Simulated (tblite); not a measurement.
## Geometry relaxation, with input and output: C3H7FSi (charge +1) (part 1 of 2)

C3H7FSi, charge +1, multiplicity 2, SMILES [CH2+][CH]C[SiH2]F, computed with GFN2-xTB geometry optimisation, gas phase (tblite 0.8.0).

It belongs to a series of runs on one base structure; here: electron removed.

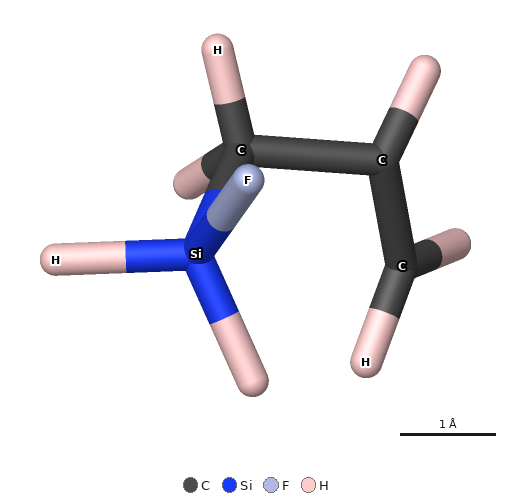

Figure 1. The input geometry (stick view, seen at a tilt). Bond lengths as drawn: C–C 1.47 to 1.51 Å, C–H 1.09 to 1.12 Å, C–Si 1.87 Å, F–Si 1.72 Å and H–Si 1.47 Å.

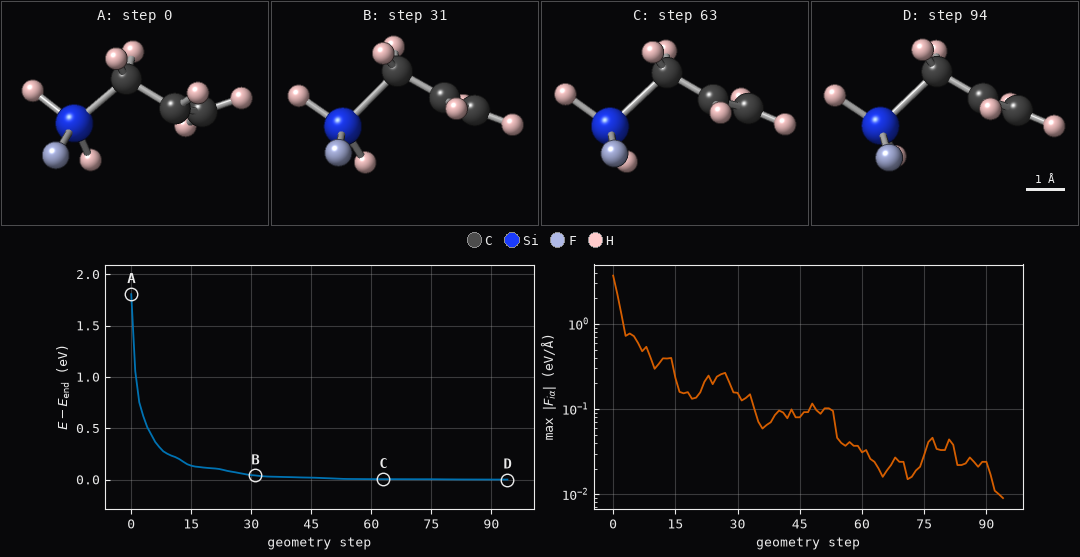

Figure 2. Frames of the relaxation (ball-and-stick view, seen at a tilt) above the curves, on which the letters mark them (steps are counted from 0).

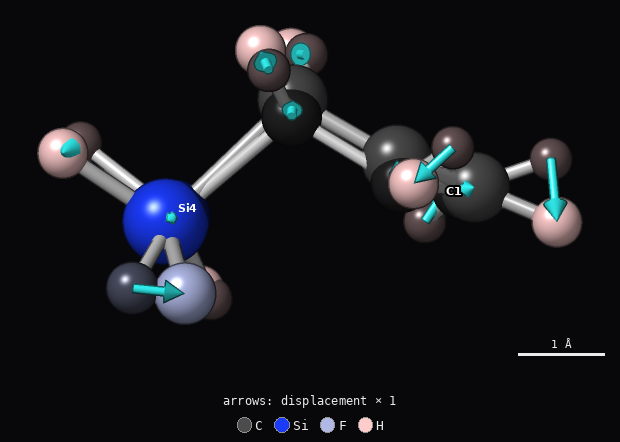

Figure 3. Start (faint) and end (solid) with the displacements as teal arrows, at true length (ball-and-stick view, seen at a tilt). The two geometries are laid on each other by the best rigid fit. The energy falls by 1.806 eV in 94 geometry steps. The largest force component goes from 3.7 to 0.009 eV/Å. H6 moves most after the best rigid fit: 0.83 Å. By element the largest moves are H 0.83 Å, F 0.62 Å, C 0.34 Å, Si 0.13 Å. Distances before and after: C3–Si4 1.870 → 2.071 Å, Si4–F5 1.720 → 1.587 Å, C1–C2 1.475 → 1.360 Å, C2–C3 1.512 → 1.431 Å. Among the angles that change: C1–C2–C3 107.6° → 123.4°, H11–Si4–H12 111.9° → 126.7°, Si4–C3–H10 110.9° → 101.2°. (Atoms are counted from 1 in the order of the input.)

The input and output of the run follow.

The input
```
{"job": {"kind": "relax", "xc": "GFN2-xTB", "basis": "xTB"}, "charge": 1, "multiplicity": 2}
C     -1.648500     0.667700     0.569400
C     -0.817900    -0.542300     0.712100
C      0.061800    -0.641300    -0.514200
Si     1.656600     0.295600    -0.240500
F      2.618500    -0.657400     0.819500
H     -2.735000     0.531400     0.658500
H     -1.255700     1.662800     0.375100
H     -1.399600    -1.448000     0.898100
H     -0.479500    -0.170100    -1.375800
H      0.261600    -1.706000    -0.725900
H      1.439400     1.614600     0.359500
H      2.299700     0.392400    -1.561800
```

The first line tells a small driver script what to run in tblite; the rest is the geometry in Å.

Run as:
```bash
OMP_NUM_THREADS=1 python <driver script> task.json out
```

Output
```
step      E/eV     max force
  0    -433.41305    5.776
  1    -434.16278    2.793
  2    -434.46637    1.769
  3    -434.60077    0.956
  4    -434.70888    1.117
  5    -434.78122    0.952
  6    -434.85321    0.793
  7    -434.90194    0.666
  8    -434.94377    0.583
  9    -434.96748    0.448
 10    -434.98589    0.391
 11    -434.99991    0.483
 12    -435.01947    0.524
 13    -435.04556    0.481
 14    -435.06985    0.465
 15    -435.08414    0.272
 16    -435.09279    0.243
 17    -435.09684    0.188
 18    -435.10184    0.199
 19    -435.10558    0.169
 20    -435.10865    0.171
 21    -435.11149    0.210
 22    -435.11638    0.284
 23    -435.12514    0.314
 24    -435.13465    0.232
 25    -435.14186    0.278
 26    -435.14836    0.297
 27    -435.15587    0.301
 28    -435.16309    0.291
 29    -435.17055    0.211
 30    -435.17587    0.200
 31    -435.17908    0.168
 32    -435.18339    0.176
 33    -435.18731    0.171
 34    -435.18975    0.114
 35    -435.19104    0.083
 36    -435.19181    0.073
 37    -435.19292    0.077
 38    -435.19390    0.074
 39    -435.19477    0.088
 40    -435.19563    0.105
 41    -435.19671    0.097
 42    -435.19798    0.113
 43    -435.19892    0.111
 44    -435.19968    0.080
 45    -435.20044    0.083
 46    -435.20150    0.102
 47    -435.20294    0.126
 48    -435.20457    0.124
 49    -435.20612    0.110
 50    -435.20762    0.093
 51    -435.20929    0.129
 52    -435.21113    0.146
 53    -435.21266    0.106
 54    -435.21343    0.053
 55    -435.21373    0.046
 56    -435.21394    0.045
 57    -435.21421    0.044
 58    -435.21452    0.047
 59    -435.21479    0.053
 60    -435.21498    0.041
 61    -435.21511    0.033
 62    -435.21521    0.026
 63    -435.21530    0.025
 64    -435.21539    0.025
 65    -435.21546    0.018
 66    -435.21552    0.019
 67    -435.21558    0.024
 68    -435.21565    0.030
 69    -435.21576    0.033
 70    -435.21588    0.027
 71    -435.21596    0.020
 72    -435.21600    0.018
 73    -435.21603    0.020
 74    -435.21607    0.023
 75    -435.21618    0.032
 76    -435.21638    0.047
 77    -435.21671    0.057
 78    -435.21706    0.046
 79    -435.21737    0.042
 80    -435.21762    0.038
 81    -435.21786    0.045
 82    -435.21812    0.040
 83    -435.21829    0.024
 84    -435.21838    0.023
 85    -435.21845    0.025
 86    -435.21854    0.028
 87    -435.21864    0.026
 88    -435.21877    0.025
 89    -435.21891    0.036
 90    -435.21898    0.033
 91    -435.21906    0.021
 92    -435.21910    0.012
 93    -435.21912    0.011
 94    -435.21913    0.010
```

Trajectory as extended XYZ (Å, eV, eV/Å), 18 of the 95 frames kept, from step=0 to step=94
```
12
Properties=species:S:1:pos:R:3:forces:R:3 step=0 energy=-433.41305
C    -1.6485    0.6677    0.5694    1.5350  -3.0600   1.1050
C    -0.8179   -0.5423    0.7121   -3.1380   3.1500  -3.6870
C     0.0618   -0.6413   -0.5142   -1.9220  -1.1420   0.6290
Si    1.6566    0.2956   -0.2405    3.3380   0.0710   1.4180
F     2.6185   -0.6574    0.8195   -1.7310   1.4970  -1.7150
H    -2.7350    0.5314    0.6585    0.5380   0.2900   0.3660
H    -1.2557    1.6628    0.3751   -0.0720  -0.4200  -0.0220
H    -1.3996   -1.4480    0.8981    0.7220   0.1650   0.9040
H    -0.4795   -0.1701   -1.3758    0.8150  -0.3160   0.5990
H     0.2616   -1.7060   -0.7259    0.0060   0.4260   0.0070
H     1.4394    1.6146    0.3595   -0.0240  -0.3630   0.1390
H     2.2997    0.3924   -1.5618   -0.0670  -0.2990   0.2550
12
Properties=species:S:1:pos:R:3:forces:R:3 step=6 energy=-434.85321
C    -1.6982    0.6375    0.6151   -0.1930  -0.3320  -0.4730
C    -1.0369   -0.5352    0.4226    0.4380   0.2840   0.5970
C     0.0358   -0.6774   -0.5216   -0.4770  -0.0650  -0.1280
Si    1.7769    0.3575   -0.2368   -0.0140  -0.3520   0.2080
F     2.5446   -0.6139    0.7675   -0.1790   0.2360  -0.2110
H    -2.7582    0.5927    0.8087    0.0110   0.2520   0.5560
H    -1.2577    1.5998    0.3734   -0.2020  -0.1590  -0.0300
H    -1.3162   -1.4043    1.0232   -0.0870   0.0970  -0.2340
H    -0.3276   -0.1713   -1.4106    0.3790   0.0030  -0.4250
H     0.2848   -1.7189   -0.7123    0.2080   0.1090   0.0230
H     1.4275    1.5976    0.4175   -0.0220   0.0200   0.1400
H     2.3264    0.3352   -1.5729    0.1390  -0.0920  -0.0230
12
Properties=species:S:1:pos:R:3:forces:R:3 step=11 energy=-434.99991
C    -1.7586    0.6170    0.5725    0.1660  -0.0140   0.1900
C    -1.0305   -0.5153    0.4246   -0.1140  -0.1140  -0.1930
C    -0.0011   -0.6783   -0.5588    0.2320   0.1380   0.0000
Si    1.7637    0.3589   -0.2446   -0.0490  -0.0690   0.0840
F     2.5236   -0.6005    0.7587    0.0120  -0.0650   0.0670
H    -2.7584    0.6476    0.9697    0.0150  -0.1090   0.2510
H    -1.3112    1.5642    0.3419   -0.1140   0.3240  -0.3390
H    -1.3060   -1.3849    1.0196    0.0450  -0.0200  -0.1120
H    -0.2253   -0.1802   -1.5001   -0.2040  -0.0830  -0.0170
H     0.3265   -1.7041   -0.7021   -0.0100   0.0200   0.0350
H     1.4212    1.5778    0.4546   -0.0460   0.0230   0.0310
H     2.3573    0.2973   -1.5622    0.0670  -0.0300   0.0030
12
Properties=species:S:1:pos:R:3:forces:R:3 step=17 energy=-435.09684
C    -1.7531    0.6405    0.5961   -0.0330  -0.0550  -0.0740
C    -1.0378   -0.4889    0.3781    0.0460  -0.0530   0.0010
C     0.0049   -0.6472   -0.5997   -0.1060  -0.0940  -0.0860
Si    1.7548    0.3446   -0.2211    0.1090   0.1530  -0.0140
F     2.5076   -0.6199    0.7844   -0.0550  -0.0550   0.0610
H    -2.6597    0.6368    1.1835    0.0790  -0.0250   0.0150
H    -1.4523    1.5937    0.1864   -0.0150   0.0010  -0.0110
H    -1.2814   -1.3817    0.9528    0.0800   0.1430   0.0860
H    -0.2407   -0.2251   -1.5713   -0.0490   0.0850   0.0070
H     0.3593   -1.6708   -0.6824   -0.0310  -0.0600  -0.0550
H     1.3978    1.5596    0.4882    0.0000  -0.0470  -0.0300
H     2.4017    0.2578   -1.5209   -0.0250   0.0070   0.0990
12
Properties=species:S:1:pos:R:3:forces:R:3 step=22 energy=-435.11638
C    -1.7544    0.6375    0.5782    0.0310   0.0140   0.0150
C    -1.0290   -0.4871    0.3581    0.0490   0.0810   0.0600
C    -0.0131   -0.6586   -0.6357    0.0600   0.0670   0.0360
Si    1.7744    0.3592   -0.2065   -0.1900  -0.2090   0.0340
F     2.4731   -0.6377    0.8083   -0.0610   0.0010   0.0300
H    -2.6012    0.6243    1.2465   -0.0160   0.0170  -0.0350
H    -1.5042    1.5911    0.1361   -0.0200  -0.0490  -0.0540
H    -1.2424   -1.3450    0.9831    0.0770  -0.0810   0.1240
H    -0.2597   -0.2095   -1.5931    0.0340   0.0190  -0.0360
H     0.3515   -1.6799   -0.7074   -0.0380   0.0250  -0.1290
H     1.3872    1.5559    0.4984   -0.0210   0.1050   0.0560
H     2.4190    0.2492   -1.4921    0.0940   0.0110  -0.1010
12
Properties=species:S:1:pos:R:3:forces:R:3 step=28 energy=-435.16309
C    -1.7316    0.6301    0.5639   -0.0150   0.0920   0.0250
C    -0.9553   -0.4685    0.3831   -0.0020  -0.1820  -0.0150
C    -0.0353   -0.6527   -0.7005    0.0620   0.0980  -0.0020
Si    1.7179    0.3154   -0.1784    0.2050   0.2050  -0.0200
F     2.3356   -0.6832    0.8885   -0.0890  -0.0120  -0.0210
H    -2.4914    0.6176    1.3285   -0.0880   0.1000  -0.0270
H    -1.6279    1.5395   -0.0147   -0.0010  -0.1380   0.0150
H    -1.0606   -1.2707    1.1112    0.1760   0.0290  -0.1230
H    -0.2931   -0.1511   -1.6297   -0.0930   0.0580   0.0570
H     0.2940   -1.6749   -0.8691   -0.0310   0.0090   0.0750
H     1.3675    1.5525    0.5129    0.0170  -0.2060  -0.1290
H     2.4813    0.2454   -1.4216   -0.1410  -0.0520   0.1640
12
Properties=species:S:1:pos:R:3:forces:R:3 step=33 energy=-435.18731
C    -1.7191    0.6174    0.5678   -0.0830  -0.1120   0.0170
C    -0.9158   -0.4687    0.4008    0.0170   0.1490  -0.0820
C    -0.0365   -0.6293   -0.7209   -0.1020   0.0320   0.0070
Si    1.7232    0.3080   -0.1660   -0.0530  -0.0200  -0.0190
F     2.2479   -0.7120    0.9249    0.0190  -0.0720   0.0580
H    -2.4815    0.6449    1.3329    0.0610  -0.0280  -0.0110
H    -1.6637    1.4800   -0.0797    0.0240  -0.0230  -0.0220
H    -0.9209   -1.2521    1.1465   -0.0140  -0.0480   0.0380
H    -0.3366   -0.0967   -1.6198    0.0030   0.0210   0.0410
H     0.2584   -1.6562   -0.9251    0.0590   0.0750   0.0420
H     1.3557    1.5351    0.4978   -0.0130   0.1060   0.0440
H     2.4903    0.2288   -1.3853    0.0800  -0.0790  -0.1130
```

The GFN2-xTB geometry optimisation behind this (12 atoms in its input) took 0.33 s of wall time on one thread of Arm Neoverse V2, with a peak memory of 0.18 GiB. The host was shared with other jobs.
